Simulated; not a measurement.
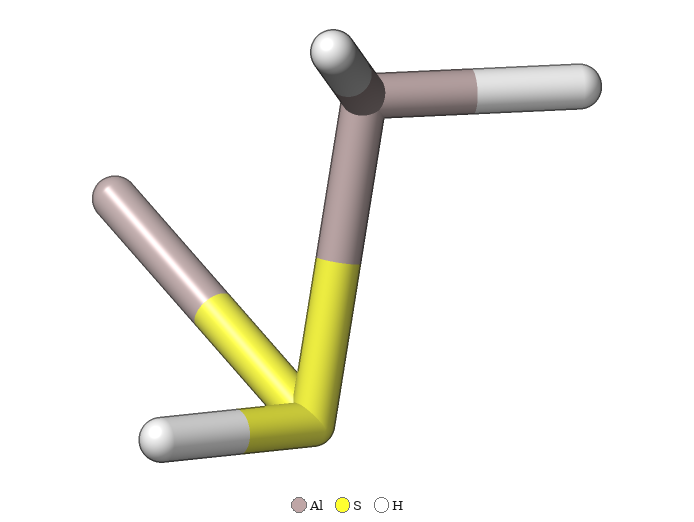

Charge −1, singlet. The geometry was computed by an optimisation with PBE0-D4/def2-TZVPD. No frequency run is at hand to confirm it as a minimum. Level of theory: RKS PBE0-D4/def2-TZVPPD.

**Estimate the HOMO energy (Kohn–Sham orbital).**

−0.11 eV.

Cost: the PBE0-D4/def2-TZVPPD run behind this (6 atoms in its input) took 2.4 s (wall time) on 2 threads of Intel Xeon Platinum 8488C. The host was shared with other jobs. The program was a development build.
